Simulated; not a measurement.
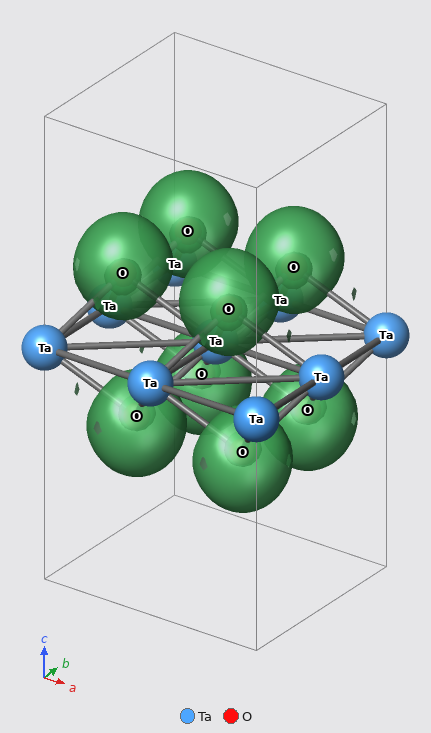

*TaO₂ (slab). Isosurface of the ELF at 0.65 (green), seen slightly off an axis. Core shells and regions of very low density are left out. Sticks mark near contacts.*

A point of a scan over the structure, not its minimum; not relaxed (largest force 0.4 eV/Å); computed without spin polarisation; PAW files of the earlier set (soft_1).

These are results of an electronic-structure code, DFT PBE+D3(BJ), scalar-relativistic, plane waves, PAW, not measurements.

Core electrons are frozen (PAW), and the valence fields are smoothed inside the atomic spheres.

### Where are the electrons localised?

The surface consists of two regions wrapped around O (the valence shell of each), counted in one cell of 3 atoms. Counts are for one cell; the picture repeats the cell along the surface. Profiles from the grid: Ta–O (2.08 Å): the ELF peaks at about 0.80 in the valence shell of O, 0.6 Å from its nucleus, and drops to about 0.20 between the two atoms; no shared electron pair shows on this line. Ta–Ta (3.08 Å): the ELF is about 0.15 at the midpoint: no shared electron pair shows on this line.

Cost: the PBE+D3(BJ) single point behind this (3 atoms in its input) took 7.9 s of wall time on one thread of Intel Xeon Platinum 8488C (Sapphire Rapids), with a peak memory of 0.56 GiB. The host was shared with other jobs. The program was a development build.
